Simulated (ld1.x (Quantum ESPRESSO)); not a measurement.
**Ni: generating and testing a TM potential**

Aim: build the potential from the settings below, then test how well it stands in for the atom: other configurations, scattering, ghost states and the plane-wave cutoff that it needs.

Program: ld1.x (Quantum ESPRESSO) 7.5. Reference atom: PBE, scalar-relativistic, spherical and spin-unpolarised. All values are calculated.

### Step 1. Settings

The settings as typed:

```
element                        : nickel (Ni, Z = 28)
type                           : norm-conserving Troullier–Martins (Kleinman–Bylander form)
frozen core                    : [Ne]
valence charge                 : 18
reference configuration        : 3s2 3p6 3d8 4s1.5 4p0.5
partial waves                  : 3p (bound): rc 1.00 bohr; 3d (bound): rc 0.85 bohr; 3s (bound): rc 1.00 bohr
occupied shells without a wave : 4p, 4s
local potential                : the s channel
core correction                : Bessel-smoothed model core inside 0.50 bohr
```

The nodes and maxima of the atom's own shells, from an earlier all-electron run, set the scale for the radii.

All-electron outer shells of the reference configuration (PBE, scalar-relativistic, ld1.x):

```csv
shell,level (eV),outermost node (bohr),outermost maximum (bohr)
2s,-982.83,0.07,0.21
2p,-845.68,–,0.16
3s,-112.11,0.30,0.64
3p,-72.44,0.27,0.65
3d,-9.90,–,0.63
4s,-6.31,0.92,2.21
4p,-1.71,1.00,3.10
```

### Step 2. The generation run

Ni.in

```
 &input
   title='Ni', zed=28., rel=1, dft='PBE', iswitch=3,
   config='[Ar] 3d8 4s1.5 4p0.5',
   nld=3, rlderiv=1.10, eminld=-10.0, emaxld=5.0, deld=0.04
 /
 &inputp
   pseudotype=2, tm=.true., lloc=0,
   nlcc=.true., new_core_ps=.true., rcore=0.50,
   file_pseudopw='Ni.UPF', file_wfcaegen='ae.wfc', file_wfcncgen='nc.wfc', file_beta='beta', file_chi='chi'
 /
3
3P  2  1   6.00   0.00  1.00  1.00  0.0
3D  3  2   8.00   0.00  0.85  0.85  0.0
3S  1  0   2.00   0.00  1.00  1.00  0.0
 &test
   configts(1)='3s2 3p6 3d8 4s1.5 4p0.5'
 /
```

Run with:

```sh
$ ld1.x < Ni.in > Ni.out
```

What the program wrote to Ni.out (without the banner and most projector matrices):

```text
     Program LD1 v.7.5
     --------------------------- All-electron run ----------------------------

     Ni
     scalar relativistic calculation

     atomic number is 28.00
     dft =PBE   lsd =0 sic =0 latt =0  beta=0.20 tr2=1.0E-14
     Exchange-correlation= PBE
                           (   1   4   3   4   0   0   0)
     mesh =1195 r(mesh) =  98.77016 a.u. xmin = -7.00 dx = 0.01250
     1 Ry =  13.60569312 eV, c = 137.03599908

     n l     nl                  e(Ry)          e(Ha)          e(eV)
     1 0     1S 1( 2.00)      -603.6632      -301.8316     -8213.2568
     2 0     2S 1( 2.00)       -72.2365       -36.1182      -982.8274
     2 1     2P 1( 6.00)       -62.1565       -31.0782      -845.6819
     3 0     3S 1( 2.00)        -8.2396        -4.1198      -112.1052
     3 1     3P 1( 6.00)        -5.3240        -2.6620       -72.4372
     3 2     3D 1( 8.00)        -0.7275        -0.3637        -9.8977
     4 0     4S 1( 1.50)        -0.4638        -0.2319        -6.3106
     4 1     4P 1( 0.50)        -0.1257        -0.0629        -1.7104

     final scf error:  5.6E-15 reached in  31 iterations

     Etot =   -3040.911846 Ry,   -1520.455923 Ha,  -41373.713394 eV

     Ekin =    3083.146420 Ry,    1541.573210 Ha,   41948.344046 eV
     Encl =   -7296.580766 Ry,   -3648.290383 Ha,  -99275.038752 eV
     Eh   =    1298.915168 Ry,     649.457584 Ha,   17672.641170 eV
     Exc  =    -126.392668 Ry,     -63.196334 Ha,   -1719.659859 eV

     normalization and overlap integrals

     s(1S/1S) =  1.000000  <r> =   0.0541  <r2> =    0.0039  r(max) =   0.0353
     s(2S/2S) =  1.000000  <r> =   0.2449  <r2> =    0.0708  r(max) =   0.2055
     s(2P/2P) =  1.000000  <r> =   0.2153  <r2> =    0.0569  r(max) =   0.1641
     s(3S/3S) =  1.000000  <r> =   0.7401  <r2> =    0.6328  r(max) =   0.6410
     s(3P/3P) =  1.000000  <r> =   0.7786  <r2> =    0.7160  r(max) =   0.6491
     s(3D/3D) =  1.000000  <r> =   1.0053  <r2> =    1.3661  r(max) =   0.6331
     s(4S/4S) =  1.000000  <r> =   2.7592  <r2> =    8.8979  r(max) =   2.2096
     s(4P/4P) =  1.000000  <r> =   4.2134  <r2> =   21.6146  r(max) =   3.0966

     ------------------------ End of All-electron run ------------------------

     --------------------- Generating NC pseudopotential ---------------------

      Generating local pot.: lloc=0, matching radius rcloc =   1.0000

      Computing core charge for nlcc:

       r > 0.51 : true rho core
      Core charge pseudized with two Bessel functions
      Integrated core pseudo-charge :   5.13

      Wfc   3P  rcut= 0.993  Using Troullier-Martins method

      Wfc   3D  rcut= 0.855  Using Troullier-Martins method

     ------------------- End of pseudopotential generation -------------------

     [... the all-electron block is printed once more ...]


     Computing logarithmic derivative in   1.10414
     Computing logarithmic derivative in   1.10414
     Computing the partial wave expansion
       no projector for channel:   0
     R is outside the sphere for l=    1 j= 0.00
     R is outside the sphere for l=    2 j= 0.00

     ---------------------- Testing the pseudopotential ----------------------

     Ni
     scalar relativistic calculation

     atomic number is 28.00   valence charge is 18.00
     dft =PBE   lsd =0 sic =0 latt =0  beta=0.20 tr2=1.0E-14
     mesh =1195 r(mesh) =  98.77016 xmin = -7.00 dx = 0.01250

     n l     nl             e AE (Ry)        e PS (Ry)    De AE-PS (Ry)
     1 0     3S   1( 2.00)       -8.23958       -8.23962        0.00004
     2 1     3P   1( 6.00)       -5.32403       -5.32410        0.00006
     3 2     3D   1( 8.00)       -0.72746       -0.72743       -0.00003
     2 0     4S   1( 1.50)       -0.46382       -0.48923        0.02541  !
     3 1     4P   1( 0.50)       -0.12571       -0.12857        0.00286

     eps = 3.2E-15  iter = 20

     Etot =   -3040.911846 Ry,   -1520.455923 Ha,  -41373.713394 eV
     Etotps =  -352.936412 Ry,    -176.468206 Ha,   -4801.944517 eV

     Ekin =     199.586243 Ry,      99.793122 Ha,    2715.509177 eV
     Encl =    -717.829565 Ry,    -358.914782 Ha,   -9766.568769 eV
     Ehrt =     295.107844 Ry,     147.553922 Ha,    4015.146768 eV
     Ecxc =     -48.059309 Ry,     -24.029654 Ha,    -653.880205 eV
     (Ecc =     -11.901160 Ry,      -5.950580 Ha,    -161.923534 eV)
     Epseu=     -81.741627 Ry,     -40.870813 Ha,   -1112.151488 eV

     ---------------------- End of pseudopotential test ----------------------
```

It took 1.7 s on 1 thread, shared host. This counts the later configuration tests of the new file too.

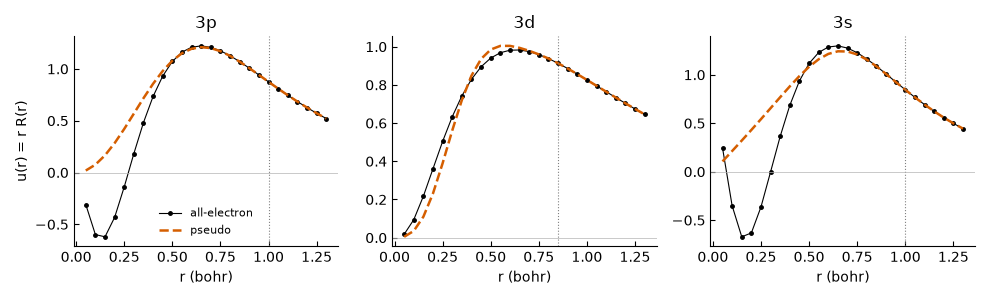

Bound waves of the atom and their pseudo partners (3p, 3d, 3s), with the matching radii dotted. The curves join 26 sampled radii, too few to resolve the innermost nodes.

### Step 3. Configuration tests

Ni.test.in

```
 &input
   title='Ni', zed=28., rel=1, dft='PBE', iswitch=2,
   config='[Ar] 3d8 4s1.5 4p0.5'
 /
 &test
   file_pseudo='Ni.UPF', nconf=8,
   configts(1)='3s2 3p6 3d8 4s1.5 4p0.5',
   configts(2)='3s2 3p6 3d8 4s2 4p0',
   configts(3)='3s2 3p6 3d8 4s1 4p0',
   configts(4)='3s2 3p6 3d8 4s0 4p0',
   configts(5)='3s1 3p6 3d8 4s2 4p0',
   configts(6)='3s2 3p6 3d8 4s0 4p1',
   configts(7)='3s2 3p6 3d6 4s0 4p0',
   configts(8)='3s2 3p6 3d8.5 4s1.5 4p0'
 /
```

Run with:

```sh
$ ld1.x < Ni.test.in > Ni.test.out
```

Ni.test.out, the pseudopotential blocks:

```text
     ---------------------- Testing the pseudopotential ----------------------

     Ni
     scalar relativistic calculation

     atomic number is 28.00   valence charge is 18.00
     dft =PBE   lsd =0 sic =0 latt =0  beta=0.20 tr2=1.0E-14
     mesh =1195 r(mesh) =  98.77016 xmin = -7.00 dx = 0.01250

     n l     nl             e AE (Ry)        e PS (Ry)    De AE-PS (Ry)
     1 0     3S   1( 2.00)       -8.23958       -8.23962        0.00004
     2 1     3P   1( 6.00)       -5.32403       -5.32410        0.00006
     3 2     3D   1( 8.00)       -0.72746       -0.72743       -0.00003
     2 0     4S   1( 1.50)       -0.46382       -0.48923        0.02541  !
     3 1     4P   1( 0.50)       -0.12571       -0.12857        0.00286

     eps = 3.1E-15  iter = 20

     Etot =   -3040.911846 Ry,   -1520.455923 Ha,  -41373.713394 eV
     Etotps =  -352.936412 Ry,    -176.468206 Ha,   -4801.944519 eV

     Ekin =     199.586243 Ry,      99.793122 Ha,    2715.509176 eV
     Encl =    -717.829565 Ry,    -358.914782 Ha,   -9766.568770 eV
     Ehrt =     295.107844 Ry,     147.553922 Ha,    4015.146769 eV
     Ecxc =     -48.059309 Ry,     -24.029654 Ha,    -653.880205 eV
     (Ecc =     -11.901160 Ry,      -5.950580 Ha,    -161.923534 eV)
     Epseu=     -81.741627 Ry,     -40.870813 Ha,   -1112.151489 eV

     ---------------------- End of pseudopotential test ----------------------

     ---------------------- Testing the pseudopotential ----------------------

     Ni
     [...]
     n l     nl             e AE (Ry)        e PS (Ry)    De AE-PS (Ry)
     1 0     3S   1( 2.00)       -8.16269       -8.15855       -0.00413
     2 1     3P   1( 6.00)       -5.24690       -5.24296       -0.00395
     3 2     3D   1( 8.00)       -0.65222       -0.64828       -0.00394
     2 0     4S   1( 2.00)       -0.41473       -0.43672        0.02199  !
     3 1     4P   1( 0.00)       -0.09004       -0.09469        0.00465

     eps = 3.9E-15  iter = 20

     Etot =   -3041.077413 Ry,   -1520.538706 Ha,  -41375.966038 eV
     Etotps =  -353.112244 Ry,    -176.556122 Ha,   -4804.336827 eV
     dEtot_ae =      -0.165566 Ry
     dEtot_ps =      -0.175831 Ry,   Delta E=       0.010265 Ry

     [...]
     ---------------------- End of pseudopotential test ----------------------

     ---------------------- Testing the pseudopotential ----------------------

     Ni
     [...]
     n l     nl             e AE (Ry)        e PS (Ry)    De AE-PS (Ry)
     1 0     3S   1( 2.00)       -8.83216       -8.85495        0.02279  !
     2 1     3P   1( 6.00)       -5.91742       -5.93992        0.02250  !
     3 2     3D   1( 8.00)       -1.31740       -1.33972        0.02232  !
     2 0     4S   1( 1.00)       -0.96899       -1.02620        0.05721  !
     3 1     4P   1( 0.00)       -0.55731       -0.59091        0.03360  !

     eps = 7.5E-15  iter = 14

     Etot =   -3040.392221 Ry,   -1520.196111 Ha,  -41366.643535 eV
     Etotps =  -352.388078 Ry,    -176.194039 Ha,   -4794.484049 eV
     dEtot_ae =       0.519625 Ry
     dEtot_ps =       0.548334 Ry,   Delta E=      -0.028709 Ry

     [...]
     ---------------------- End of pseudopotential test ----------------------

     ---------------------- Testing the pseudopotential ----------------------

     Ni
     [...]
     n l     nl             e AE (Ry)        e PS (Ry)    De AE-PS (Ry)
     1 0     3S   1( 2.00)       -9.60968       -9.66079        0.05111  !
     2 1     3P   1( 6.00)       -6.69549       -6.74567        0.05018  !
     3 2     3D   1( 8.00)       -2.08483       -2.13530        0.05047  !
     2 0     4S   1( 0.00)       -1.59120       -1.68856        0.09736  !
     3 1     4P   1( 0.00)       -1.10409       -1.17936        0.07527  !

     eps = 8.9E-15  iter = 24

     Etot =   -3039.116953 Ry,   -1519.558476 Ha,  -41349.292622 eV
     Etotps =  -351.035734 Ry,    -175.517867 Ha,   -4776.084479 eV
     dEtot_ae =       1.794894 Ry
     dEtot_ps =       1.900678 Ry,   Delta E=      -0.105784 Ry

     [...]
     ---------------------- End of pseudopotential test ----------------------

     ---------------------- Testing the pseudopotential ----------------------

     Ni
     [...]
     n l     nl             e AE (Ry)        e PS (Ry)    De AE-PS (Ry)
     1 0     3S   1( 1.00)       -9.43918       -9.43131       -0.00787  !
     2 1     3P   1( 6.00)       -6.50829       -6.49788       -0.01041  !
     3 2     3D   1( 8.00)       -1.83761       -1.83277       -0.00483
     2 0     4S   1( 2.00)       -1.10929       -1.15702        0.04773  !
     3 1     4P   1( 0.00)       -0.64687       -0.66509        0.01822  !

     eps = 3.9E-15  iter = 20

     Etot =   -3032.301928 Ry,   -1516.150964 Ha,  -41256.569491 eV
     Etotps =  -344.340195 Ry,    -172.170097 Ha,   -4684.987022 eV
     dEtot_ae =       8.609918 Ry
     dEtot_ps =       8.596217 Ry,   Delta E=       0.013701 Ry

     [...]
     ---------------------- End of pseudopotential test ----------------------

     ---------------------- Testing the pseudopotential ----------------------

     Ni
     [...]
     n l     nl             e AE (Ry)        e PS (Ry)    De AE-PS (Ry)
     1 0     3S   1( 2.00)       -8.95416       -8.98446        0.03031  !
     2 1     3P   1( 6.00)       -6.03947       -6.06907        0.02960  !
     3 2     3D   1( 8.00)       -1.43468       -1.46365        0.02897  !
     2 0     4S   1( 0.00)       -1.04178       -1.10166        0.05988  !
     3 1     4P   1( 1.00)       -0.61777       -0.64878        0.03101  !

     eps = 4.9E-15  iter = 13

     Etot =   -3039.974426 Ry,   -1519.987213 Ha,  -41360.959135 eV
     Etotps =  -351.943792 Ry,    -175.971896 Ha,   -4788.439236 eV
     dEtot_ae =       0.937421 Ry
     dEtot_ps =       0.992620 Ry,   Delta E=      -0.055199 Ry

     [...]
     ---------------------- End of pseudopotential test ----------------------

     ---------------------- Testing the pseudopotential ----------------------

     Ni
     [...]
     n l     nl             e AE (Ry)        e PS (Ry)    De AE-PS (Ry)
     1 0     3S   1( 2.00)      -12.72141      -12.77541        0.05399  !
     2 1     3P   1( 6.00)       -9.77000       -9.82134        0.05134  !
     3 2     3D   1( 6.00)       -5.03277       -5.08168        0.04891  !
     2 0     4S   1( 0.00)       -3.43415       -3.59752        0.16337  !
     3 1     4P   1( 0.00)       -2.75178       -2.86764        0.11586  !

     eps = 1.0E-15  iter = 17

     Etot =   -3032.132874 Ry,   -1516.066437 Ha,  -41254.269391 eV
     Etotps =  -343.948966 Ry,    -171.974483 Ha,   -4679.664077 eV
     dEtot_ae =       8.778972 Ry
     dEtot_ps =       8.987447 Ry,   Delta E=      -0.208474 Ry

     [...]
     ---------------------- End of pseudopotential test ----------------------

     ---------------------- Testing the pseudopotential ----------------------

     Ni
     [...]
     n l     nl             e AE (Ry)        e PS (Ry)    De AE-PS (Ry)
     1 0     3S   1( 2.00)       -7.96282       -7.96833        0.00551  !
     2 1     3P   1( 6.00)       -5.05242       -5.05775        0.00533  !
     3 2     3D   1( 8.50)       -0.48391       -0.48917        0.00526  !
     2 0     4S   1( 1.50)       -0.37029       -0.39564        0.02535  !
     3 1     4P   1( 0.00)       -0.07149       -0.07996        0.00847  !

     eps = 1.7E-15  iter = 19

     Etot =   -3041.164337 Ry,   -1520.582168 Ha,  -41377.148706 eV
     Etotps =  -353.187733 Ry,    -176.593867 Ha,   -4805.363911 eV
     dEtot_ae =      -0.252491 Ry
     dEtot_ps =      -0.251321 Ry,   Delta E=      -0.001170 Ry

     [...]
     ---------------------- End of pseudopotential test ----------------------
```

Energies count from the reference configuration 3s2 3p6 3d8 4s1.5 4p0.5; the error is all-electron less pseudo.

| valence configuration | charge | ΔE all-electron (eV) | error AE − PS (meV) |
| --- | --- | --- | --- |
| 3s2 3p6 3d8 4s2 4p0 | 0 | -2.253 | +140 |
| 3s2 3p6 3d8 4s1 4p0 | +1 | 7.070 | -391 |
| 3s2 3p6 3d8 4s0 4p0 | +2 | 24.421 | -1439 |
| 3s1 3p6 3d8 4s2 4p0 | +1 | 117.144 | +186 |
| 3s2 3p6 3d8 4s0 4p1 | +1 | 12.754 | -751 |
| 3s2 3p6 3d6 4s0 4p0 | +4 | 119.444 | -2836 |
| 3s2 3p6 3d8.5 4s1.5 4p0 | 0 | -3.435 | -16 |

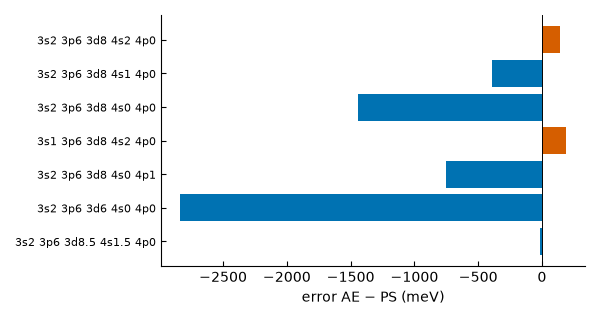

Error of the potential in each test configuration.

### Step 4. Scattering by logarithmic derivatives

Taken from the files of the generation run. The phase is arctan(r·u′/u) with u = r·R, unwrapped, with energies in Ry. A pole is an energy at which the radial function vanishes at the test radius. The pseudo phase is shifted by a multiple of π to meet the all-electron one at the reference energy. Levels narrower than the energy grid can be missing from the poles. The last column is the largest difference on the grid between −1 and +1 Ry.

| channel | radius (bohr) | reference (Ry) | poles AE | poles PS | window around the reference with phases within 0.05 rad (Ry) | largest difference near zero (rad) |
| --- | --- | --- | --- | --- | --- | --- |
| s | 1.10 | -8.24 | -5.22 | -5.31 | below 2.2 | 0.032 |
| p | 1.10 | -5.32 | -2.00 | -2.08 | the whole range | 0.011 |
| d | 1.10 | -0.73 | 2.68 | 2.62 | the whole range | 0.002 |

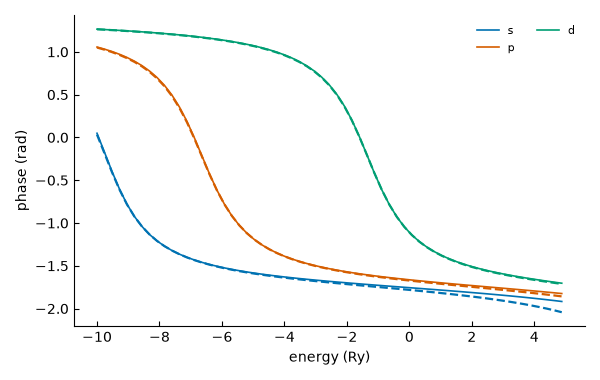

Phases by channel: all-electron solid, pseudo dashed.

### Step 5. Plane-wave convergence, by spherical Bessel functions

A separate test, outside the generator: the pseudo-atom's Hamiltonian at the reference potential is diagonalised in spherical Bessel functions j_l(qr) that vanish at 20 bohr, with q² up to the cutoff.

All-electron valence levels (Ry): 3p -5.3240, 4p -0.1257, 3d -0.7275, 3s -8.2396, 4s -0.4638. The lowest levels of each channel (Ry) by cutoff; the last column sums, over occupied levels, occupation times the distance from the level at 400 Ry. A positive value at high cutoff is not a bound level.

| cutoff (Ry) | p #1 | p #2 | d #1 | s #1 | s #2 | f #1 | Σ f·Δε (mRy) |
| --- | --- | --- | --- | --- | --- | --- | --- |
| 8 | -1.5481 | -0.0311 | 0.0400 | -6.9111 | -0.3376 | 0.0951 | 31728.0 |
| 25 | -4.3249 | -0.0934 | 0.0388 | -7.9493 | -0.4746 | 0.0951 | 12744.5 |
| 50 | -5.2424 | -0.1236 | 0.0350 | -8.1342 | -0.4808 | 0.0951 | 6814.3 |
| 100 | -5.3228 | -0.1284 | -0.1477 | -8.2278 | -0.4887 | 0.0951 | 4669.5 |
| 180 | -5.3241 | -0.1286 | -0.6693 | -8.2391 | -0.4891 | 0.0951 | 465.3 |
| 260 | -5.3241 | -0.1286 | -0.7265 | -8.2394 | -0.4892 | 0.0951 | 7.4 |
| 400 | -5.3241 | -0.1286 | -0.7273 | -8.2396 | -0.4892 | 0.0951 | 0.0 |

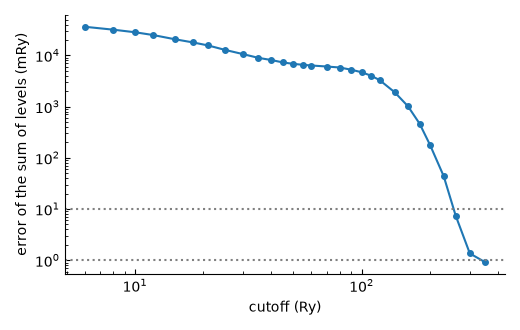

Occupation-weighted error of the valence levels against the cutoff; the dotted lines mark 10 and 1 mRy.

The sum stays within 10 mRy from 260 Ry and within 1 mRy only somewhere over 300 Ry. The sum leaves out empty levels, which can need more. Ghost test: no level below the all-electron spectrum of its channel (p, d, s, f tested).

### Step 6. Summary of results

```
                                                quantity                               value
               cutoffs for 10 and 1 mRy, occupied levels              260 Ry and over 300 Ry
                                            bound ghosts                          none found
                       largest miss of a reference level                        346 meV (4s)
                            largest test error (AE − PS)  -2836 meV, for 3s2 3p6 3d6 4s0 4p0
largest phase difference near zero energy, channels read                           0.032 rad
```

**Reading.** Already in the reference configuration the 4s level is off by 346 meV; it has no partial wave or projector of its own. By total energies transferability is poor: the largest error is 2836 meV on 119.4 eV, for 3s2 3p6 3d6 4s0 4p0. That test lies far up in energy; among those under 40 eV, nearer to bonding, the largest error is 1439 meV. The potential is very hard: the looser tolerance needs 260 Ry. The tighter tolerance needs over 300 Ry, and converged work needs a cutoff nearer that. The slowest occupied level is 3d: taken alone it needs 260 Ry to come within 1 mRy, against 180 Ry for 3s. The Bessel-basis test finds no level below the valence levels. Of the channels read, s scatters worst near zero energy, by up to 0.03 rad. These are tests on the free atom; a crystal test is still owed.
